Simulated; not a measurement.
**Single-point calculation of C$_{2}$H$_{6}$OZn (charge +1)**

System: C$_{2}$H$_{6}$OZn, charge +1, multiplicity 2.
Method: UKS CAM-B3LYP/ANO-RCC-VTZP.

The geometry comes from this level: PBE0-D4/def2-TZVP.

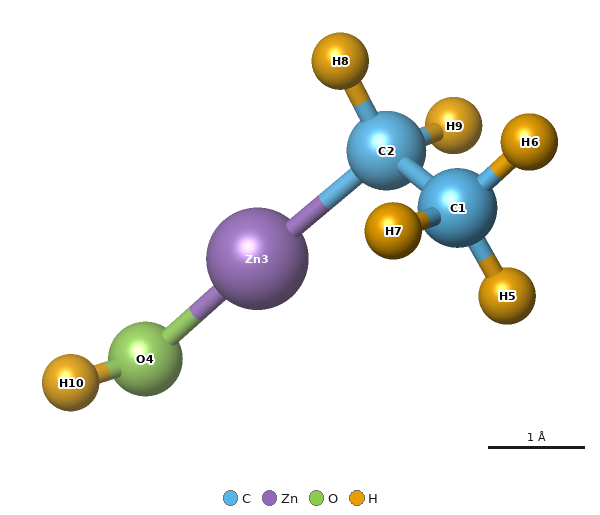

*The structure as given in the input (ball-and-stick view, seen at a tilt; atoms are numbered from 1 in the order of the input). Sticks mark near contacts.*

The input
```yaml
crystal:
  periodic: [true, true, true]
  atoms:
    - {symbol: C, position_ang: [-0.702817, 1.086928, 0.737183]}
    - {symbol: C, position_ang: [-0.240586, -0.368269, 0.708312]}
    - {symbol: Zn, position_ang: [0.631993, -0.926728, -0.924342]}
    - {symbol: O, position_ang: [1.337679, -1.517914, -2.449592]}
    - {symbol: H, position_ang: [-1.418750, 1.305238, -0.059105]}
    - {symbol: H, position_ang: [-1.192496, 1.332312, 1.685503]}
    - {symbol: H, position_ang: [0.130686, 1.783817, 0.617776]}
    - {symbol: H, position_ang: [0.449900, -0.564073, 1.534940]}
    - {symbol: H, position_ang: [-1.091053, -1.039960, 0.865414]}
    - {symbol: H, position_ang: [2.178644, -1.142550, -2.713289]}
basis:
  gaussian: {orbitals: ANO-RCC-VTZP}
total_charge: 1
magnetization: {spin_polarized: true, initial_magnetization: 1}
hamiltonian: {xc: {name: CAM-B3LYP}}
output: {forces: true}
```

Run on 4 threads of Intel Xeon @ 2.50GHz, 15 GiB of memory available, shared host.

Launch command:
```bash
dft run in.yaml --threads 4 --pin off --events-out ev --progress --plain --max-ram 10444MiB
```

What the program printed
```
Error: YAML parse error: error: line 2 column 3: crystal: missing field `lattice` (a structure is typed as `lattice` and `atoms`, a molecule's as `atoms` in Å alone, or read from a run's directory, `checkpoint`)
 --> <input>:2:3
  |
1 | crystal:
2 |   periodic: [true, true, true]
  |   ^ crystal: missing field `lattice` (a structure is typed as `lattice` and `atoms`, a molecule's as `atoms` in Å alone, or read from a run's directory, `checkpoint`)
3 |   atoms:
4 |     - {symbol: C, position_ang: [-0.702817, 1.086928, 0.737183]}
  |
```

Outcome

```json
{"quantity": "outcome", "value": "refused by the program"}
```

What went wrong

The input was spoiled on purpose: periodic. The program refused the input: “YAML parse error: error: line 2 column 3: crystal: missing field `lattice` (a structure is typed as `lattice` and `atoms`, a molecule's as `atoms` in Å alone, or read from a run's directory, `checkpoint`) --> <input>:2:3 | 1 | crystal: 2 | periodic: [true, true, true] | ^ crystal: missing field `lattice` (a structure …”

The run behind this (10 atoms in its input) lasted 0.05 s of wall time on 4 threads of Intel Xeon Platinum 8175M. The machine was shared with other jobs. The program was a development build.
